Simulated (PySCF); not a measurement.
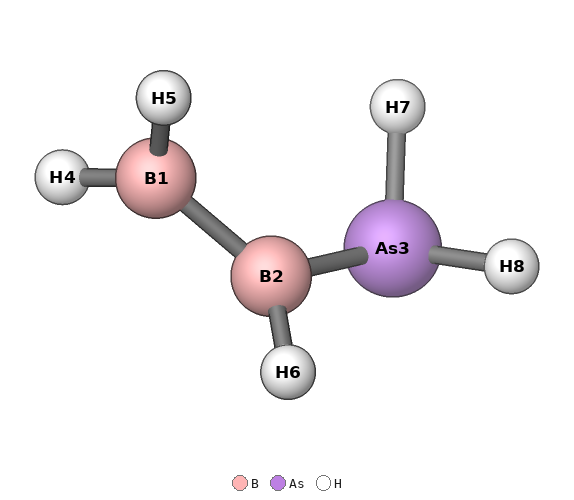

Computed geometry: PBE0-D3(BJ)/def2-SVP optimisation. No frequency run is at hand to confirm it as a minimum. Level of theory: delta-SCF UKS SCAN, def2-TZVP on the ionised atom, pcseg-1 elsewhere, spin-free X2C (PySCF 2.14.0).

Give the core-electron binding energies (to vacuum) of B1 1s, B2 1s.

```
atom  level  binding energy (eV)
  B1     1s                195.8
  B2     1s                195.9
```

The PySCF run behind this (8 atoms in its input) needed 7 s of wall time on one thread of Arm Neoverse V1, with a peak memory of 0.43 GiB. The host was shared with other jobs, which can slow a run.
